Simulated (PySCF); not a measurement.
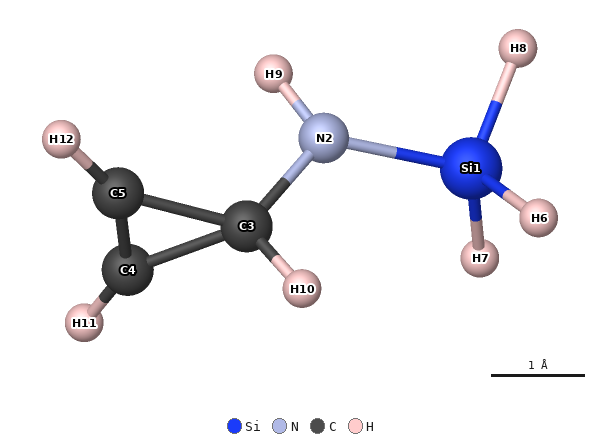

*The input geometry (ball-and-stick view, seen at a tilt; atoms are numbered from 1 in the order of the input).*

**NMR shielding calculation of C3H7NSi**

C3H7NSi, SMILES [SiH3]NC1C=C1, computed with GIAO PBE0/pcSseg-1 NMR shielding, non-relativistic, gas phase (PySCF 2.14.0).

The geometry comes from this level: GFN2-xTB. It belongs to a series of runs on one base structure; here: NH inserted into a Si-C bond. Figures and captions count atoms from 1; the log counts them from 0 in places.

## What the program printed
```
coarse grid: 10288 points
cycle   1  E = -462.2553548918  dE =  6.622e-01  |g| = 3.928e-01  |ddm| = 3.139e+00
cycle   2  E = -462.2373798709  dE =  1.798e-02  |g| = 4.937e-01  |ddm| = 8.726e-01
cycle   3  E = -462.2909516396  dE = -5.357e-02  |g| = 7.124e-02  |ddm| = 5.435e-01
cycle   4  E = -462.2919615227  dE = -1.010e-03  |g| = 2.319e-02  |ddm| = 8.597e-02
cycle   5  E = -462.2920907640  dE = -1.292e-04  |g| = 5.130e-03  |ddm| = 3.002e-02
cycle   6  E = -462.2920960669  dE = -5.303e-06  |g| = 2.318e-03  |ddm| = 7.015e-03
final grid: 94152 points
cycle   7  E = -462.3195423052  dE = -1.563e-05  |g| = 7.231e-03  |ddm| = 2.388e-02
cycle   8  E = -462.3195267925  dE =  1.551e-05  |g| = 1.085e-02  |ddm| = 1.643e-02
cycle   9  E = -462.3195548003  dE = -2.801e-05  |g| = 1.425e-03  |ddm| = 9.534e-03
cycle  10  E = -462.3195553072  dE = -5.070e-07  |g| = 2.012e-04  |ddm| = 1.352e-03
cycle  11  E = -462.3195553138  dE = -6.575e-09  |g| = 1.187e-04  |ddm| = 2.778e-04
cycle  12  E = -462.3195553169  dE = -3.148e-09  |g| = 1.540e-05  |ddm| = 1.162e-04
cycle  13  E = -462.3195553170  dE = -4.854e-11  |g| = 4.000e-06  |ddm| = 2.137e-05
```

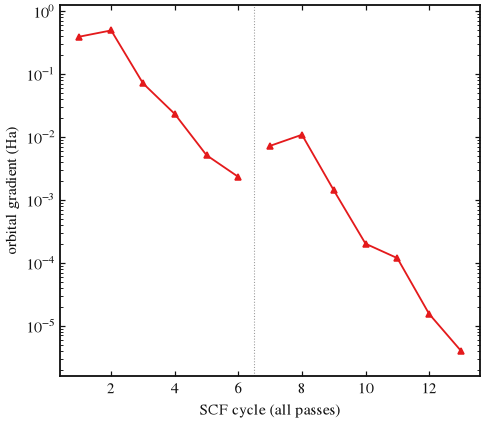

*Convergence of the self-consistent field: orbital gradient against the SCF cycle. The dotted line marks the change from a coarse to the final integration grid.*

The first 6 cycles use a coarse grid, the final grid takes over at cycle 7, and the field converges after 13 cycles in all.

```
converged SCF energy = -462.3195553170

GIAO shielding tensors (ppm)
atom      isotropic    diamagn.    paramagn.     s11        s22        s33       span
  0 Si     411.566     879.576    -468.011    365.248    393.367    476.081    110.833
  1 N      219.619     322.140    -102.521    155.509    216.980    286.368    130.860
  2 C      153.400     233.448     -80.048    103.358    119.566    237.275    133.917
  3 C       50.190     256.032    -205.841    -90.247     50.491    190.327    280.575
  4 C       56.380     257.618    -201.238    -77.996     59.023    188.114    266.110
  5 H       26.950      29.142      -2.192     23.409     25.812     31.628      8.219
  6 H       26.878      29.094      -2.215     22.887     25.170     32.577      9.690
  7 H       27.188      28.949      -1.762     23.727     25.552     32.284      8.557
  8 H       32.714      33.455      -0.741     25.193     31.280     41.668     16.475
  9 H       28.827      28.506       0.320     22.502     27.464     36.515     14.013
 10 H       23.559      32.350      -8.791     19.884     25.121     25.673      5.789
 11 H       23.926      32.613      -8.687     20.934     25.196     25.647      4.713
```

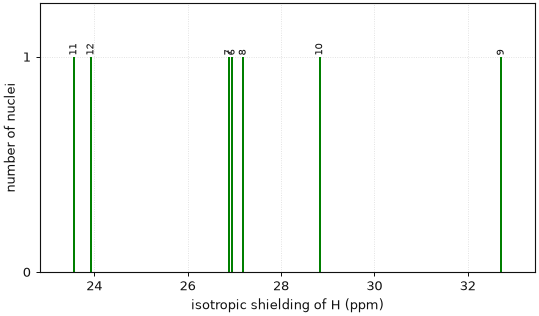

*Isotropic shieldings of the hydrogen nuclei in this fixed geometry, labelled by atom number; shielding grows to the right, so chemical shift grows to the left.*

The least shielded is H11 (23.6 ppm), the most shielded H9 (32.7 ppm).

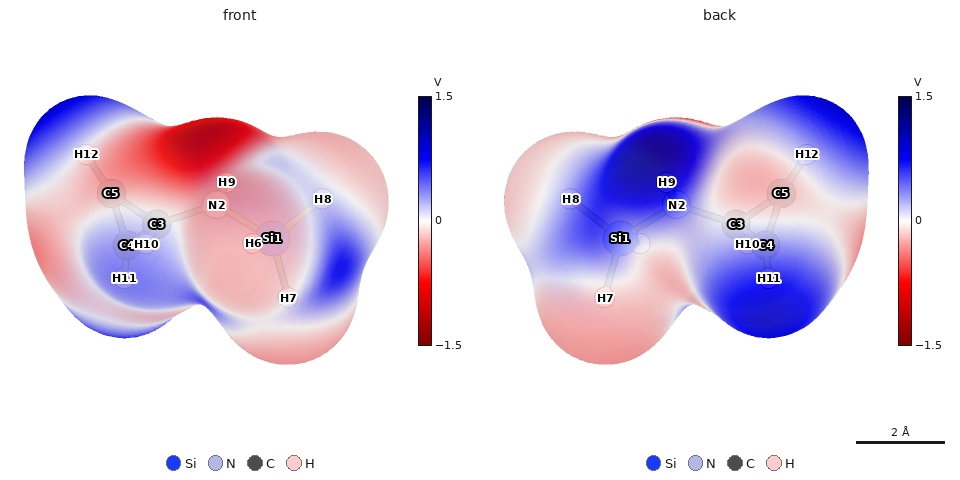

*The electrostatic potential painted on the density surface at 0.001 e/bohr³, seen at a tilt and from behind; red is negative and blue positive.*

Its dipole moment is 1.31 D.

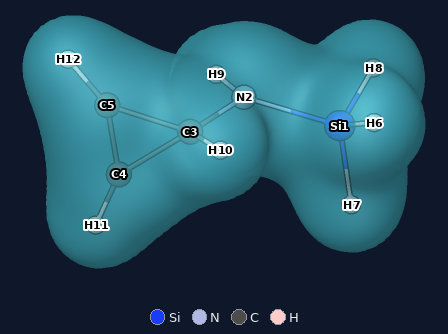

*Isosurface of the electron density at 0.1 e/Å³ (cyan), seen at a tilt.*

At this value the surface is in one piece. On the grid the lowest density along these lines, outside the cores, is 2.3 e/Å³ (C–C, 1.31 Å), 1.9 e/Å³ (C–N, 1.43 Å), 0.93 e/Å³ (Si–N, 1.72 Å) and 2.3 e/Å³ (N–H, 1.01 Å).

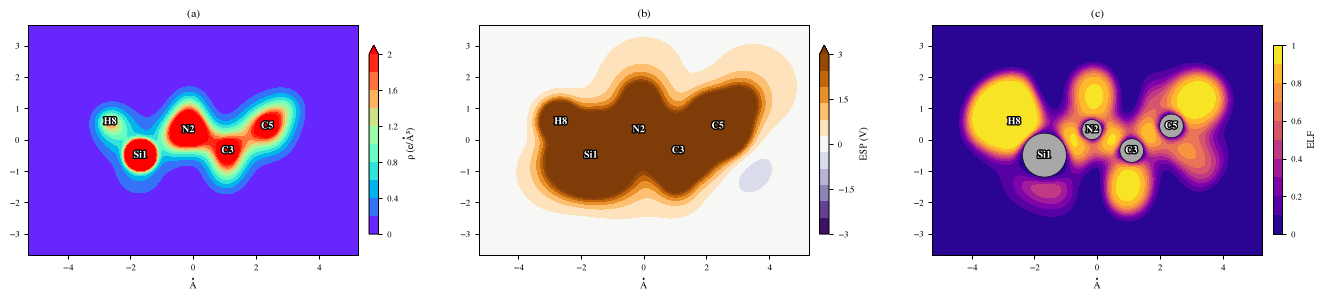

*(a) electron density; (b) molecular electrostatic potential; (c) ELF on the plane of atoms Si1, N2 and C3. Grey discs, where drawn, cover atomic cores.*

C–N (1.43 Å): ρ is about 2 e/Å³ halfway; the ELF peaks at about 0.90 between the atoms, as expected for localised, shared-pair bonding. Si–N (1.72 Å): ρ is about 1.1 e/Å³ halfway; the ELF peaks at about 0.90 between the atoms (a shared but strongly polarised pair). Si–H (1.46 Å): ρ is about 0.81 e/Å³ halfway; the ELF climbs to about 1 towards the hydrogen, as it does in any bond to H.

This output came from the following input.

## Input
```
{"job": {"kind": "nmr", "xc": "PBE0", "basis": "pcSseg-1"}, "charge": 0, "multiplicity": 1}
Si     1.932759     0.387508    -0.460853
N      0.305385    -0.143220    -0.612053
C     -0.764591     0.301609     0.227186
C     -1.501339    -0.644270     1.124703
C     -2.139009    -0.248153     0.055638
H      1.895091     1.850110    -0.490859
H      2.616317    -0.034572     0.773615
H      2.609129    -0.186965    -1.621376
H      0.132085    -1.065889    -0.982772
H     -0.609872     1.332672     0.527857
H     -1.473500    -1.250510     1.998058
H     -3.001257    -0.299006    -0.565169
```

The first line tells a small driver script what to run in PySCF; the rest is the geometry in Å.

Run as:
```bash
OMP_NUM_THREADS=1 python <driver script> task.json out
```

## Results in brief

| quantity | value |
| --- | --- |
| outcome | converged |
| total energy | −462.319555 hartree |
| HOMO | −6.30 eV |
| LUMO | −0.03 eV |
| dipole moment | 1.31 D |
| isotropic shielding, Si | 411.6 ppm |
| isotropic shielding, N | 219.6 ppm |
| isotropic shielding, C | 50.2 to 153.4 ppm |
| isotropic shielding, H | 23.6 to 32.7 ppm |
| hardware | 1 CPU thread, shared host |
| wall time | 14 s |
| peak memory | 0.57 GiB |

Hardware: one thread of Arm Neoverse V2. The machine was shared with other jobs.
